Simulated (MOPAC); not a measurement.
**PM6-ORG run of C6H10O2 (methyl cyclobutanecarboxylate)**

Aim: the adiabatic ionisation energy of C6H10O2 (methyl cyclobutanecarboxylate) at PM6-ORG, from 2 runs. 

The calculation is run with MOPAC 23.2.5.

9 further runs of the same task are left out: 9 set aside as unsound or not needed.

### Step 1. The structure to begin with

C6H10O2: 18 atoms, total charge 0, spin state singlet. SMILES: `COC(=O)C1CCC1`. All atoms were displaced at random from a relaxed shape. The run starts from this shape.

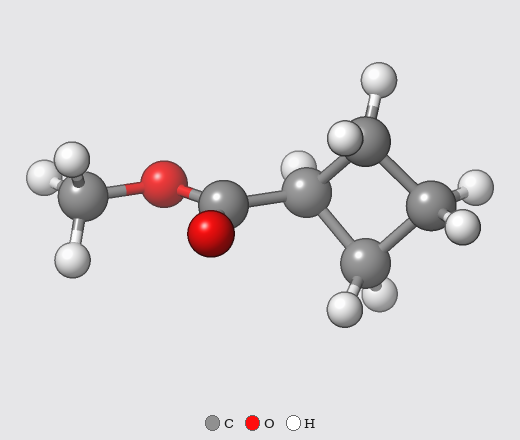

The structure, seen from a chosen angle (carbon grey, oxygen red, hydrogen white).

### Step 2. A structure relaxation at PM6-ORG

calc.mop reads:

```
PM6-ORG GNORM=0.02 PRECISE CYCLES=300 MULLIK DISP THREADS=1 AUX(PRECISION=6)
C6H10O2 optimise

C      0.885868 +1    -2.799695 +1    -1.339625 +1
O     -0.003360 +1    -1.908468 +1    -0.680315 +1
C      0.473836 +1    -0.690967 +1    -0.411954 +1
O      1.585886 +1    -0.338120 +1    -0.711930 +1
C     -0.563069 +1     0.186701 +1     0.241380 +1
C     -0.755167 +1     1.565045 +1    -0.356793 +1
C     -0.611536 +1     2.192289 +1     1.044950 +1
C     -0.111433 +1     0.850811 +1     1.552537 +1
H      1.763174 +1    -2.983533 +1    -0.716882 +1
H      0.331749 +1    -3.703561 +1    -1.489291 +1
H      1.230307 +1    -2.385428 +1    -2.289496 +1
H     -1.490645 +1    -0.391777 +1     0.345514 +1
H      0.073440 +1     1.838621 +1    -1.037850 +1
H     -1.710093 +1     1.722980 +1    -0.881239 +1
H      0.057208 +1     3.039248 +1     1.119461 +1
H     -1.578118 +1     2.453795 +1     1.479973 +1
H      0.974215 +1     0.838357 +1     1.650120 +1
H     -0.541196 +1     0.473174 +1     2.474342 +1
```

Started as:

```sh
$ mopac calc.mop
```

calc.out:

```text
MOPAC v23.2.5
PM6-ORG CALCULATION RESULTS
[...]
 *  GNORM      - EXIT WHEN GRADIENT NORM DROPS BELOW 0.020
[...]
           Empirical Formula: C6 H10 O2  =    18 atoms
      MOLECULAR POINT GROUP   :   C1
[...]
 CYCLE:     1 TIME:   0.008 TIME LEFT:  2.00D  GRAD.:    78.851 HEAT: -84.12740
[...]
 CYCLE:    75 TIME:   0.004 TIME LEFT:  2.00D  GRAD.:     0.019 HEAT: -90.17253
[...]
     SCF FIELD WAS ACHIEVED
[...]
                              SUM =        -90.17253 KCAL/MOL = FINAL HEAT OF FORMATION
          TOTAL ENERGY            =      -1459.39409 EV
          ELECTRONIC ENERGY       =      -6627.14562 EV
          CORE-CORE REPULSION     =       5167.75153 EV
          COSMO AREA              =        157.76 SQUARE ANGSTROMS
          COSMO VOLUME            =        149.86 CUBIC ANGSTROMS
          GRADIENT NORM           =          0.01868          =       0.00440 PER ATOM
          IONIZATION POTENTIAL    =         11.109627 EV
          HOMO LUMO ENERGIES (EV) =        -11.110  1.094
          NO. OF FILLED LEVELS    =         23
          MOLECULAR WEIGHT        =        114.1438         POINT GROUP:  C1
[...]
                             CARTESIAN COORDINATES
   1    C        0.905852093    -2.810616516    -1.377316059
   2    O        0.062551147    -1.858681698    -0.721726081
   3    C        0.519310211    -0.626833418    -0.396252630
   4    O        1.640351006    -0.257658541    -0.630827453
   5    C       -0.605146496     0.126292806     0.273119858
   6    C       -0.878025896     1.518238394    -0.361799990
   7    C       -0.472717616     2.204671619     0.967344911
   8    C       -0.185395854     0.818997929     1.599322965
   9    H        1.782327048    -3.061928121    -0.756265670
  10    H        0.255367316    -3.693611106    -1.500698542
  11    H        1.239406450    -2.437775557    -2.360564570
  12    H       -1.516311337    -0.493761949     0.374326057
  13    H       -0.257230084     1.787479320    -1.225617749
[...]
              NET ATOMIC CHARGES AND DIPOLE CONTRIBUTIONS
  ATOM NO.   TYPE          CHARGE      No. of ELECS.   s-Pop       p-Pop
    1          C           0.218921        3.7811     0.98433     2.79675
    2          O          -0.611309        6.6113     1.90177     4.70954
    3          C           0.812929        3.1871     1.03718     2.14989
    4          O          -0.597289        6.5973     1.91864     4.67865
    5          C          -0.163285        4.1633     1.04758     3.11571
    6          C          -0.072272        4.0723     1.00580     3.06647
    7          C          -0.086997        4.0870     1.00590     3.08110
    8          C          -0.072266        4.0723     1.00587     3.06639
    9          H           0.038729        0.9613     0.96127
   10          H           0.048344        0.9517     0.95166
   11          H           0.038667        0.9613     0.96133
   12          H           0.094350        0.9056     0.90565
[...]
 DIPOLE           X         Y         Z       TOTAL
 POINT-CHG.    -1.681    -0.277     0.443     1.760
 HYBRID         0.068    -0.139    -0.076     0.173
 SUM           -1.613    -0.416     0.366     1.705
[...]
 * JOB ENDED NORMALLY *
[...]
```

It took 0.38 s on 1 thread of Arm Neoverse V2, shared host.

Step by step:

| step | energy from the first frame kept (eV) | largest force (eV/Å) |
| --- | --- | --- |
| 0 | 0.0000 | 1.6672 |
| 3 | -0.0693 | 2.3147 |
| 6 | -0.1689 | 0.3750 |
| 9 | -0.1858 | 0.3073 |
| 12 | -0.2030 | 0.4226 |
| 15 | -0.2181 | 0.2854 |
| 18 | -0.2351 | 0.1403 |
| 21 | -0.2422 | 0.1353 |
| 24 | -0.2447 | 0.0391 |
| 27 | -0.2461 | 0.0641 |
| 30 | -0.2528 | 0.1081 |
| 33 | -0.2600 | 0.0756 |
| 36 | -0.2612 | 0.0243 |
| 39 | -0.2616 | 0.0167 |
| 42 | -0.2618 | 0.0161 |
| 45 | -0.2620 | 0.0083 |
| 48 | -0.2621 | 0.0083 |
| 51 | -0.2621 | 0.0036 |
| 54 | -0.2621 | 0.0014 |
| 57 | -0.2621 | 0.0011 |
| 60 | -0.2621 | 0.0028 |
| 63 | -0.2621 | 0.0033 |
| 66 | -0.2621 | 0.0019 |
| 69 | -0.2621 | 0.0008 |
| 72 | -0.2621 | 0.0005 |
| 74 | -0.2621 | 0.0003 |

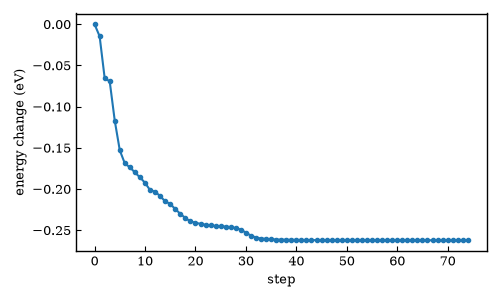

Energy along the run.

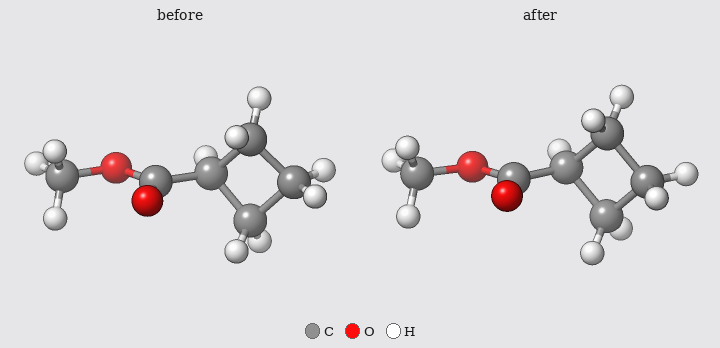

Before and after, at one scale.

After the run. Some bond lengths: C1–O2 1.431 Å, O2–C3 1.354 Å, C3–O4 1.203 Å, C3–C5 1.510 Å, C5–C6 1.554 Å, C6–C7 1.550 Å, C5–C8 1.554 Å, C7–C8 1.550 Å, C1–H9 1.103 Å, C1–H10 1.104 Å, C1–H11 1.103 Å, C5–H12 1.107 Å, C6–H13 1.097 Å, C6–H14 1.096 Å, C7–H15 1.096 Å, C7–H16 1.095 Å. Some angles: C1–O2–C3 121.1°, O2–C3–O4 123.1°, O2–C3–C5 108.0°, O4–C3–C5 128.8°, C3–C5–C6 113.4°, C3–C5–C8 113.5°, C6–C5–C8 89.8°, C5–C6–C7 90.0°, C6–C7–C8 90.1°, C5–C8–C7 90.0°.

### Step 3. The doublet cation: a geometry optimisation at PM6-ORG

c6h10o2.mop reads:

```
pm6-org cycles=300 disp charge=1 gnorm=0.05 uhf doublet aux(precision=9) threads=1
C6H10O2 charge 1

C      0.905852 +1    -2.810617 +1    -1.377316 +1
O      0.062551 +1    -1.858682 +1    -0.721726 +1
C      0.519310 +1    -0.626833 +1    -0.396253 +1
O      1.640351 +1    -0.257659 +1    -0.630827 +1
C     -0.605146 +1     0.126293 +1     0.273120 +1
C     -0.878026 +1     1.518238 +1    -0.361800 +1
C     -0.472718 +1     2.204672 +1     0.967345 +1
C     -0.185396 +1     0.818998 +1     1.599323 +1
H      1.782327 +1    -3.061928 +1    -0.756266 +1
H      0.255367 +1    -3.693611 +1    -1.500699 +1
H      1.239406 +1    -2.437776 +1    -2.360565 +1
H     -1.516311 +1    -0.493762 +1     0.374326 +1
H     -0.257230 +1     1.787479 +1    -1.225618 +1
H     -1.920024 +1     1.671035 +1    -0.665261 +1
H      0.401125 +1     2.862532 +1     0.893266 +1
H     -1.269979 +1     2.777718 +1     1.453179 +1
H      0.853328 +1     0.666462 +1     1.918701 +1
H     -0.818054 +1     0.558289 +1     2.455465 +1
```

Started as:

```sh
$ mopac c6h10o2.mop
```

c6h10o2.out, cut to the lines that bear on the results:

```text
MOPAC v23.2.5
PM6-ORG CALCULATION RESULTS
[...]
 *  GNORM      - EXIT WHEN GRADIENT NORM DROPS BELOW 0.050
[...]
           Empirical Formula: C6 H10 O2  =    18 atoms
      MOLECULAR POINT GROUP   :   C1
[...]
 CYCLE:     1 TIME:   0.020 TIME LEFT:  2.00D  GRAD.:   113.867 HEAT:  150.4598
[...]
 CYCLE:    62 TIME:   0.004 TIME LEFT:  2.00D  GRAD.:     0.081 HEAT:  145.6921
[...]
     SCF FIELD WAS ACHIEVED
[...]
                              SUM =        145.69205 KCAL/MOL = FINAL HEAT OF FORMATION
          TOTAL ENERGY            =      -1449.17841 EV
          ELECTRONIC ENERGY       =      -6589.66028 EV
          CORE-CORE REPULSION     =       5140.48187 EV
          COSMO AREA              =        159.02 SQUARE ANGSTROMS
          COSMO VOLUME            =        151.23 CUBIC ANGSTROMS
          GRADIENT NORM           =          0.08082          =       0.01905 PER ATOM
          IONIZATION POTENTIAL    =         16.244057 EV
          ALPHA SOMO LUMO (EV)    =        -16.244 -6.011
          BETA  SOMO LUMO (EV)    =        -16.256 -9.082
          NO. OF ALPHA ELECTRONS  =         23
          NO. OF BETA  ELECTRONS  =         22
          MOLECULAR WEIGHT        =        114.1438         POINT GROUP:  C1
[...]
                             CARTESIAN COORDINATES
[...]
              NET ATOMIC CHARGES AND DIPOLE CONTRIBUTIONS
  ATOM NO.   TYPE          CHARGE      No. of ELECS.   s-Pop       p-Pop
    1          C           0.193977        3.8060     1.02350     2.78253
    2          O          -0.394892        6.3949     1.89147     4.50342
    3          C           0.651449        3.3486     1.10061     2.24794
    4          O          -0.044543        6.0445     1.93296     4.11159
    5          C          -0.106116        4.1061     1.07086     3.03526
    6          C          -0.075428        4.0754     1.01273     3.06270
    7          C          -0.067258        4.0673     1.00702     3.06024
    8          C          -0.075441        4.0754     1.01250     3.06294
    9          H           0.078465        0.9215     0.92153
   10          H           0.113426        0.8866     0.88657
   11          H           0.078491        0.9215     0.92151
   12          H           0.132222        0.8678     0.86778
[...]
                    (S**2)  =    0.764108
[...]
 * JOB ENDED NORMALLY *
[...]
```

Wall time 0.4 s (1 thread of Arm Neoverse V2, shared host).

The path in brief:

| step | energy from the first frame kept (eV) | largest force (eV/Å) |
| --- | --- | --- |
| 0 | 0.0000 | 3.7437 |
| 3 | -0.1640 | 1.0775 |
| 6 | -0.1906 | 0.3406 |
| 9 | -0.2009 | 0.2558 |
| 12 | -0.2035 | 0.2290 |
| 15 | -0.2056 | 0.0895 |
| 18 | -0.2061 | 0.0214 |
| 21 | -0.2061 | 0.0231 |
| 24 | -0.2063 | 0.0132 |
| 27 | -0.2063 | 0.0121 |
| 30 | -0.2064 | 0.0115 |
| 33 | -0.2065 | 0.0118 |
| 36 | -0.2065 | 0.0120 |
| 39 | -0.2066 | 0.0131 |
| 42 | -0.2066 | 0.0118 |
| 45 | -0.2067 | 0.0065 |
| 48 | -0.2067 | 0.0174 |
| 51 | -0.2068 | 0.0028 |
| 54 | -0.2067 | 0.0084 |
| 57 | -0.2068 | 0.0030 |
| 60 | -0.2067 | 0.0016 |
| 61 | -0.2068 | 0.0015 |

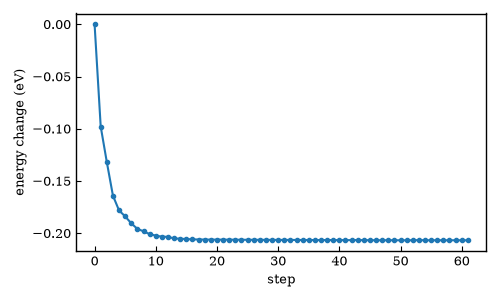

Energy along the run.

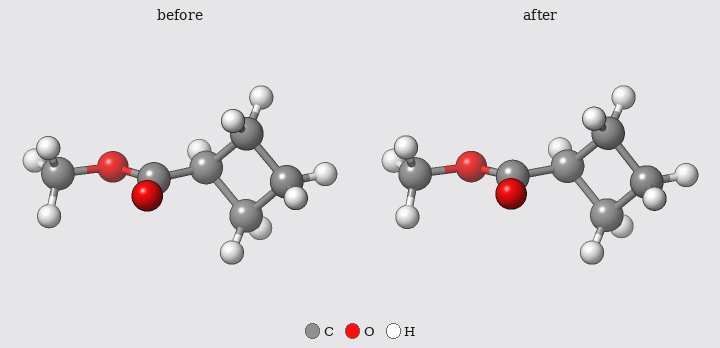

Before and after, at one scale.

After the run. Some bond lengths: C1–O2 1.468 Å, O2–C3 1.294 Å, C3–O4 1.262 Å, C3–C5 1.526 Å, C5–C6 1.555 Å, C6–C7 1.549 Å, C5–C8 1.555 Å, C7–C8 1.549 Å, C1–H9 1.106 Å, C1–H10 1.113 Å, C1–H11 1.106 Å, C5–H12 1.114 Å, C6–H13 1.097 Å, C6–H14 1.101 Å, C7–H15 1.098 Å, C7–H16 1.099 Å. Some angles: C1–O2–C3 124.3°, O2–C3–O4 125.6°, O2–C3–C5 115.6°, O4–C3–C5 118.8°, C3–C5–C6 114.9°, C3–C5–C8 115.7°, C6–C5–C8 89.9°, C5–C6–C7 89.9°, C6–C7–C8 90.3°, C5–C8–C7 89.9°.

### Step 4. Results

Level: PM6-ORG.

| quantity | value |
| --- | --- |
| run 1, PM6-ORG: total energy at the end | -53.63174 Eh |
| run 1, PM6-ORG: dipole moment | 1.71 D |
| run 1, PM6-ORG: HOMO energy | -11.11 eV |
| run 1, PM6-ORG: LUMO energy | 1.09 eV |
| run 1, PM6-ORG: HOMO–LUMO gap | 12.20 eV |
| run 1, PM6-ORG: dispersion energy | -122.95 kJ/mol |
| run 1, PM6-ORG: heat of formation | -90.2 kcal/mol |
| doublet cation: total energy at the end | -53.25632 Eh |
| doublet cation: HOMO energy (over α and β) | -16.24 eV |
| doublet cation: LUMO energy (over α and β) | -9.08 eV |
| doublet cation: dispersion energy | -119.90 kJ/mol |
| doublet cation: heat of formation | 145.7 kcal/mol |
| doublet cation: ⟨S²⟩ | 0.764 |
| adiabatic ionisation energy (to the doublet cation, no zero-point term) | 10.228 eV |

The adiabatic ionisation energy (to the doublet cation, no zero-point term) is 10.23 eV (987 kJ/mol). The optimisation (run 1, PM6-ORG) took 74 steps and changed the energy by -0.262 eV. The optimisation (doublet cation) took 61 steps and changed the energy by -0.207 eV.
